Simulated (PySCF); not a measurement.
# C3H8Si: runs on many settings

Which settings matter for C3H8Si (`C[SiH]1CC1`), and how do bad ones show?

The runs use PySCF 2.14.0, with density-fitted response routines of our own; the level of theory stands in each step. All values are computed, except where a source is named. Atoms are numbered from 0 throughout.

**1. The molecule as given**

12 atoms, charge 0, multiplicity 1; geometry from: GFN2-xTB.

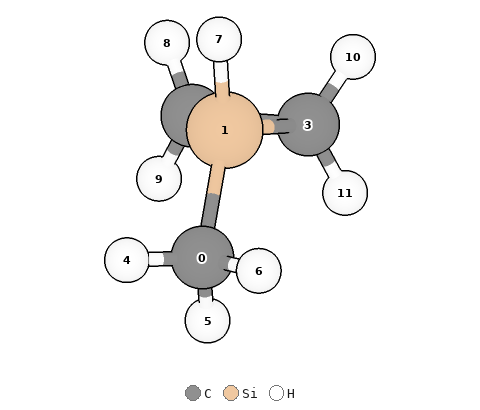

The starting geometry (carbon grey, silicon light orange, hydrogen white), atoms numbered; sticks join atoms by distance.

**2. Nuclear shieldings: PBE0/pcSseg-1**

Job settings and geometry (Å):

```
{"job": {"kind": "nmr", "xc": "PBE0", "basis": "pcSseg-1"}, "charge": 0, "multiplicity": 1}
C      1.873235     0.226504    -0.160933
Si     0.228712    -0.184486     0.676056
C     -1.207634    -0.812365    -0.367042
C     -1.346910     0.655621     0.079460
H      2.540420    -0.630481    -0.149926
H      1.723885     0.520126    -1.195458
H      2.378677     1.042407     0.347572
H      0.302322    -0.601499     2.069372
H     -1.931253    -1.498165     0.049855
H     -1.090761    -0.968543    -1.430553
H     -2.154153     0.859294     0.768256
H     -1.315343     1.390903    -0.712686
```

Method: GIAO PBE0/pcSseg-1 NMR shielding, non-relativistic, gas phase.

Run with:

```sh
> OMP_NUM_THREADS=1 python probes_run.py task.json out
```

One launch serves the whole session: the jobs run in the order shown.

The program printed:

```text
coarse grid: 9848 points
cycle   1  E = -408.2143337399  dE =  2.310e-01  |g| = 4.600e-01  |ddm| = 2.971e+00
cycle   2  E = -408.1730323529  dE =  4.130e-02  |g| = 5.975e-01  |ddm| = 9.922e-01
cycle   3  E = -408.2713928037  dE = -9.836e-02  |g| = 5.491e-02  |ddm| = 6.356e-01
cycle   4  E = -408.2721116296  dE = -7.188e-04  |g| = 2.253e-02  |ddm| = 7.490e-02
cycle   5  E = -408.2722452123  dE = -1.336e-04  |g| = 3.417e-03  |ddm| = 2.136e-02
cycle   6  E = -408.2722485312  dE = -3.319e-06  |g| = 4.740e-04  |ddm| = 4.926e-03
final grid: 88528 points
cycle   7  E = -408.2961684711  dE = -2.008e-05  |g| = 6.944e-03  |ddm| = 1.801e-02
cycle   8  E = -408.2961610679  dE =  7.403e-06  |g| = 8.706e-03  |ddm| = 1.283e-02
cycle   9  E = -408.2961809498  dE = -1.988e-05  |g| = 6.514e-04  |ddm| = 7.656e-03
cycle  10  E = -408.2961810573  dE = -1.075e-07  |g| = 2.072e-04  |ddm| = 9.032e-04
cycle  11  E = -408.2961810687  dE = -1.139e-08  |g| = 3.250e-05  |ddm| = 1.938e-04
cycle  12  E = -408.2961810690  dE = -2.491e-10  |g| = 8.768e-06  |ddm| = 4.520e-05
converged SCF energy = -408.2961810690

GIAO shielding tensors (ppm)
atom      isotropic    diamagn.    paramagn.     s11        s22        s33       span
  0 C      194.746     252.932     -58.186    183.547    194.026    206.665     23.118
  1 Si     474.025     881.668    -407.644    350.888    364.691    706.494    355.606
  2 C      191.621     254.697     -63.076    170.944    186.071    217.848     46.904
  3 C      191.682     254.697     -63.015    171.015    186.158    217.872     46.857
  4 H       31.190      29.729       1.461     26.198     28.435     38.938     12.740
  5 H       32.180      31.548       0.632     26.525     29.886     40.128     13.603
  6 H       31.184      29.736       1.448     26.197     28.428     38.928     12.731
  7 H       28.675      29.537      -0.862     23.013     26.201     36.813     13.800
  8 H       31.269      30.958       0.311     25.668     27.082     41.057     15.389
  9 H       31.297      32.010      -0.713     26.248     27.564     40.078     13.830
 10 H       31.274      30.963       0.311     25.675     27.083     41.064     15.389
 11 H       31.295      32.007      -0.712     26.247     27.558     40.079     13.833
```

It took 11 s on 1 thread of Arm Neoverse V1, shared host.

Shifts follow as δ = σ(reference) − σ, with reference shieldings (ppm) from runs at the same level and on the same kind of geometry: 1H TMS 31.72, 13C TMS 186.9, 29Si TMS 349.2. The references are single molecules in the gas phase. Atoms listed in one row are averaged.

| atoms | environment | σ (ppm) | δ (ppm) | δ scaled to CDCl3 |
| --- | --- | --- | --- | --- |
| C2, C3 | three-membered-ring carbon | 191.7 | -4.7 | -6.5 |
| C0 | methyl carbon bonded to Si | 194.7 | -7.8 | -9.5 |
| H7 | hydrogen on a silicon bonded to 3 C, in a 3-membered ring | 28.68 | 3.04 | – |
| H8, H10 | hydrogen on a three-membered-ring carbon | 31.27 | 0.45 | 0.53 |
| H9, H11 | hydrogen on a three-membered-ring carbon | 31.30 | 0.42 | 0.50 |
| H4, H5, H6 | hydrogen on a methyl carbon bonded to Si | 31.52 | 0.20 | 0.29 |
| Si1 | silicon bonded to 3 C, H, in a 3-membered ring | 474.0 | -124.9 | – |

The scaled column applies a straight-line fit of computed shieldings to shifts measured in CDCl3 (root-mean-square error 0.16 ppm for H, 1.9 ppm for C).

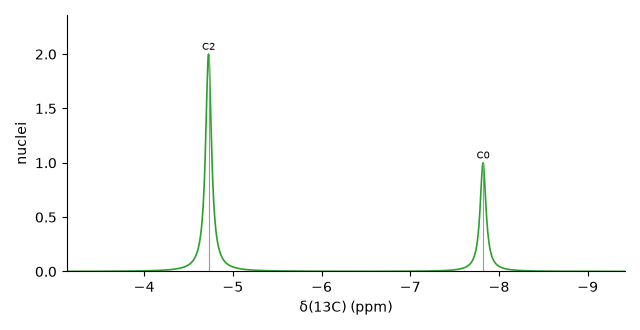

13C lines at the computed shifts, without couplings. Lines are broadened to a width of 0.08 ppm (Lorentzian).

The run also stored atomic charges by several schemes (e):

| atoms | Mulliken | IAO | Hirshfeld | ESP fit |
| --- | --- | --- | --- | --- |
| C0 | -0.61 | -0.71 | -0.20 | -0.64 |
| Si1 | 0.63 | 0.80 | 0.33 | 0.30 |
| C2, C3 | -0.47 | -0.53 | -0.18 | -0.40 |

Mulliken charges:

| atom | value (e) |
| --- | --- |
| C0 | -0.61 |
| Si1 | 0.63 |
| C2 | -0.47 |
| C3 | -0.47 |
| H4 | 0.14 |
| H5 | 0.14 |
| H6 | 0.14 |
| H7 | -0.07 |
| H8 | 0.14 |
| H9 | 0.14 |
| H10 | 0.14 |
| H11 | 0.14 |

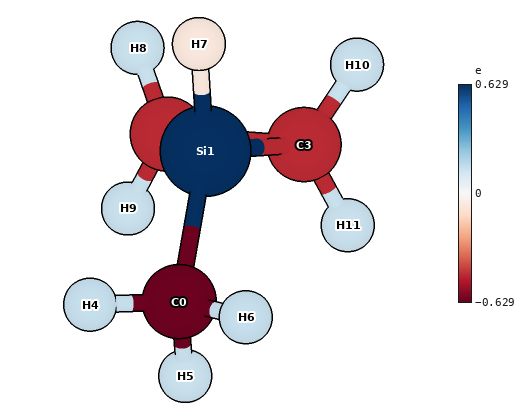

Mulliken charges, as colours on the atoms.

Mayer bond orders: C0–Si1 0.97, Si1–C2 0.96, C2–C3 0.90, C3–Si1 0.96.

Ring of atoms Si1, C2, C3: NICS(0) -26.4, NICS(1) -7.7, NICS(1)zz -15.7 ppm (means of both faces). The ring holds saturated atoms, so no π current runs round it: these values come from its σ bonds, any local π bonds and neighbouring rings, and say nothing of aromaticity.

In rings of three or four atoms NICS is ruled by the nearby σ bonds, so it says little on aromaticity.

Orbitals, density, ELF and potential are computed afterwards from the orbital file.

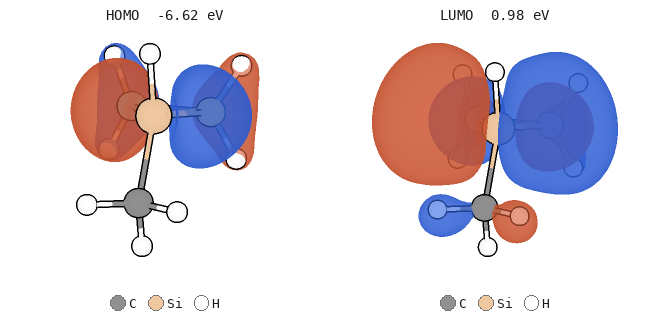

Frontier orbitals at PBE0/pcSseg-1; each surface holds 70 % of the orbital's density, blue and red mark the sign.

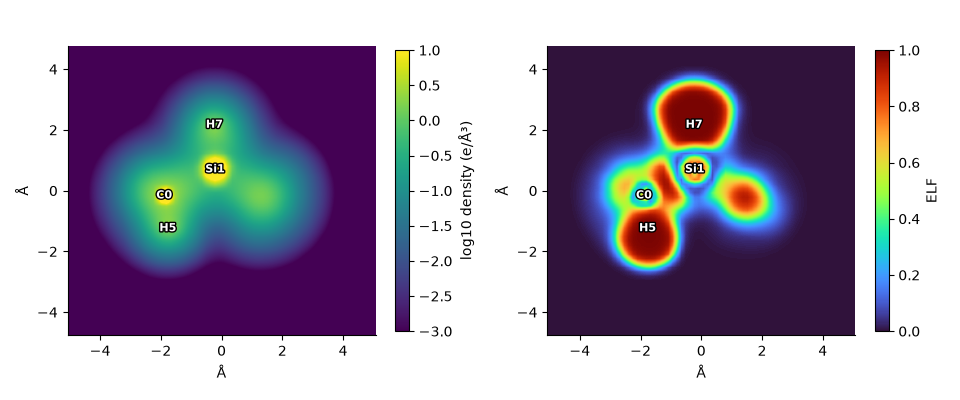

Density (left) and ELF (right) in a plane through or near 4 of the atoms.

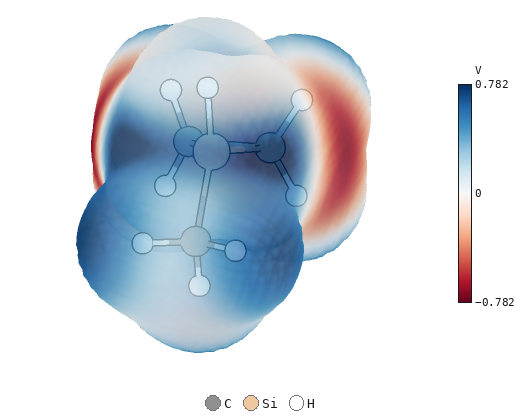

Electrostatic potential on the surface of density 0.002 e/bohr³; red is low, blue high. It runs from -0.66 V near C3 to 0.78 V near H7.

**3. Ultraviolet spectrum: PBE0/def2-SVPD**

The job, as its differences from that of step 2:

```diff
@@ -1,2 +1,2 @@
-{"job": {"kind": "nmr", "xc": "PBE0", "basis": "pcSseg-1"}, "charge": 0, "multiplicity": 1}
+{"job": {"kind": "uv", "xc": "PBE0", "basis": "def2-SVPD", "nstates": 6, "ntriplets": 2}, "charge": 0, "multiplicity": 1}
 C      1.873235     0.226504    -0.160933
```

With the program's defaults for keys left out, this is: TDDFT PBE0/def2-SVPD, vertical, gas phase, core orbitals frozen in the response.

The program printed:

```text
coarse grid: 9848 points
cycle   1  E = -408.0449891769  dE =  1.997e-01  |g| = 4.389e-01  |ddm| = 4.180e+00
cycle   2  E = -408.0050055729  dE =  3.998e-02  |g| = 5.729e-01  |ddm| = 1.164e+00
cycle   3  E = -408.0987104786  dE = -9.370e-02  |g| = 5.486e-02  |ddm| = 6.534e-01
cycle   4  E = -408.0994586695  dE = -7.482e-04  |g| = 2.293e-02  |ddm| = 8.921e-02
cycle   5  E = -408.0996012015  dE = -1.425e-04  |g| = 3.624e-03  |ddm| = 2.600e-02
cycle   6  E = -408.0996053246  dE = -4.123e-06  |g| = 5.881e-04  |ddm| = 6.695e-03
final grid: 88528 points
cycle   7  E = -408.1536357687  dE = -2.000e-05  |g| = 6.814e-03  |ddm| = 6.327e-02
cycle   8  E = -408.1536282567  dE =  7.512e-06  |g| = 8.572e-03  |ddm| = 1.639e-02
cycle   9  E = -408.1536481904  dE = -1.993e-05  |g| = 6.221e-04  |ddm| = 9.203e-03
cycle  10  E = -408.1536483058  dE = -1.155e-07  |g| = 1.421e-04  |ddm| = 8.861e-04
cycle  11  E = -408.1536483112  dE = -5.390e-09  |g| = 2.824e-05  |ddm| = 2.157e-04
cycle  12  E = -408.1536483115  dE = -2.649e-10  |g| = 7.672e-06  |ddm| = 6.880e-05
converged SCF energy = -408.1536483115

Static polarisability (au): isotropic 63.598, principal 56.411 58.352 76.032

Singlet excitations
state   eV       nm        f      main configurations
  1   6.2148    199.5   0.00394   H->L 0.97
  2   6.4555    192.1   0.00851   H->L+2 0.97
  3   6.4977    190.8   0.19457   H->L+1 0.95
  4   6.7762    183.0   0.00410   H->L+3 0.95
  5   7.3585    168.5   0.00827   H->L+4 0.91
  6   7.5722    163.7   0.00473   H-1->L+1 0.75, H->L+6 0.19

Triplet excitations (Tamm-Dancoff, eV): 5.1137 5.9892
```

It took 12 s on 1 thread of Arm Neoverse V1, shared host.

Frontier orbitals and where they lie:

| orbital | eV | atoms |
| --- | --- | --- |
| HOMO−3 | -9.88 | C2 27 %, C3 27 %, H9 11 % |
| HOMO−2 | -9.31 | C0 32 %, Si1 29 %, H7 20 % |
| HOMO−1 | -8.18 | C2 32 %, C3 32 %, Si1 13 % |
| HOMO | -6.59 | Si1 28 %, C3 26 %, C2 26 % |
| LUMO | 0.73 | C0 27 %, Si1 26 %, H4 10 % |
| LUMO+1 | 0.76 | Si1 34 %, H7 14 %, C3 12 % |
| LUMO+2 | 1.19 | Si1 18 %, C3 15 %, C2 15 % |

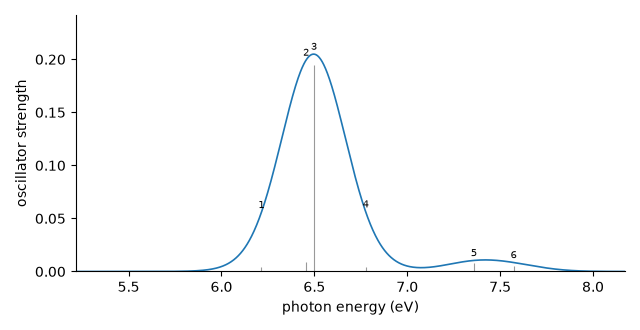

Absorption spectrum from the 6 singlet states computed; above the last one it falls off for lack of states. Lines are broadened to a width of 0.40 eV (Gaussian).

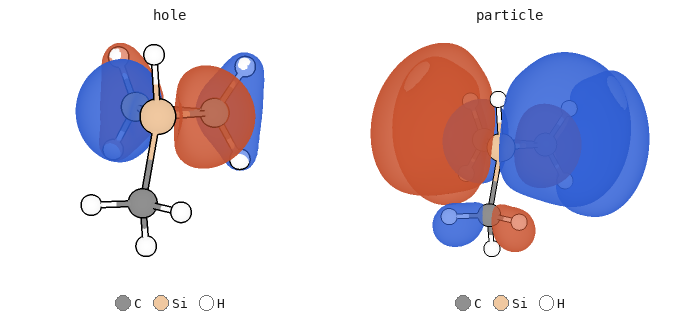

Leading natural transition orbitals of singlet state 3: the electron leaves the hole (left) for the particle orbital (right).

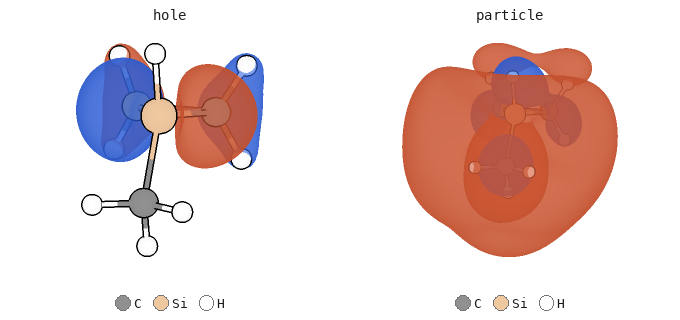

Leading natural transition orbitals of singlet state 1: the electron leaves the hole (left) for the particle orbital (right).

Further results of this job:

| property | computed |
| --- | --- |
| dipole moment (D) | 0.79 |
| polarisability (Å³) | 9.42 |
| HOMO–LUMO gap (eV) | 7.31 |
| −ε(HOMO) (eV) | 6.59 |

**4. Ultraviolet spectrum: PBE0/aug-pcSseg-1 in methanol**

The job, as its differences from that of step 3:

```diff
@@ -1,2 +1,2 @@
-{"job": {"kind": "uv", "xc": "PBE0", "basis": "def2-SVPD", "nstates": 6, "ntriplets": 2}, "charge": 0, "multiplicity": 1}
+{"job": {"kind": "uv", "xc": "PBE0", "basis": "aug-pcSseg-1", "solvent": "methanol", "nstates": 6, "ntriplets": 2, "tda": true}, "charge": 0, "multiplicity": 1}
 C      1.873235     0.226504    -0.160933
```

With the program's defaults for keys left out, this is: TDA PBE0/aug-pcSseg-1, vertical, IEF-PCM methanol (non-equilibrium linear response), core orbitals frozen in the response.

The program printed:

```text
coarse grid: 9848 points
cycle   1  E = -408.2216843462  dE =  2.295e-01  |g| = 4.617e-01  |ddm| = 4.117e+00
cycle   2  E = -408.1877263308  dE =  3.396e-02  |g| = 5.796e-01  |ddm| = 1.278e+00
cycle   3  E = -408.2789198650  dE = -9.119e-02  |g| = 4.436e-02  |ddm| = 8.000e-01
cycle   4  E = -408.2793246335  dE = -4.048e-04  |g| = 2.193e-02  |ddm| = 9.687e-02
cycle   5  E = -408.2794503110  dE = -1.257e-04  |g| = 2.414e-03  |ddm| = 2.777e-02
cycle   6  E = -408.2794517799  dE = -1.469e-06  |g| = 2.738e-04  |ddm| = 4.770e-03
final grid: 88528 points
cycle   7  E = -408.3033932009  dE = -2.324e-05  |g| = 6.842e-03  |ddm| = 7.237e-02
cycle   8  E = -408.3033869306  dE =  6.270e-06  |g| = 8.422e-03  |ddm| = 1.639e-02
cycle   9  E = -408.3034054566  dE = -1.853e-05  |g| = 5.407e-04  |ddm| = 9.830e-03
cycle  10  E = -408.3034055195  dE = -6.290e-08  |g| = 2.042e-04  |ddm| = 1.080e-03
cycle  11  E = -408.3034055306  dE = -1.108e-08  |g| = 3.368e-05  |ddm| = 2.805e-04
cycle  12  E = -408.3034055308  dE = -2.447e-10  |g| = 7.735e-06  |ddm| = 7.117e-05
converged SCF energy = -408.3034055308

Static polarisability (au): isotropic 87.700, principal 78.837 80.392 103.870

Singlet excitations
state   eV       nm        f      main configurations
  1   5.7189    216.8   0.00005   H->L 0.92
  2   5.9708    207.7   0.12882   H->L+1 0.97
  3   5.9939    206.9   0.01498   H->L+2 0.89
  4   6.1356    202.1   0.00739   H->L+3 0.95
  5   6.7015    185.0   0.00311   H->L+4 0.86
  6   6.8773    180.3   0.02540   H->L+5 0.81

Triplet excitations (Tamm-Dancoff, eV): 5.0201 5.6149
```

It took 12 s on 1 thread of Arm Neoverse V1, shared host; peak memory 0.81 GiB.

Key values: HOMO -6.59 eV, LUMO 0.07 eV; lowest singlet 5.72 eV.

**5. J couplings: HF/cc-pVDZ-PP**

The job, as its differences from that of step 4:

```diff
@@ -1,2 +1,2 @@
-{"job": {"kind": "uv", "xc": "PBE0", "basis": "aug-pcSseg-1", "solvent": "methanol", "nstates": 6, "ntriplets": 2, "tda": true}, "charge": 0, "multiplicity": 1}
+{"job": {"kind": "j", "xc": "HF", "basis": "cc-pVDZ-PP", "scf": {"guess": "1e", "max_cycle": 51}}, "charge": 0, "multiplicity": 1}
 C      1.873235     0.226504    -0.160933
```

Level: HF/cc-pVDZ-PP.

The program printed:

```text
KeyError: 'Element c (Z=6) not found in basis cc-pVDZ-PP version 0'
```

Wall time 0.01 s (1 thread of Arm Neoverse V1, shared host).

Why it failed: The basis cc-pVDZ-PP has no functions for an element of the molecule, so the input was refused before any integral. Cure: choose a basis that covers all elements.

[end of part 1 of 2]
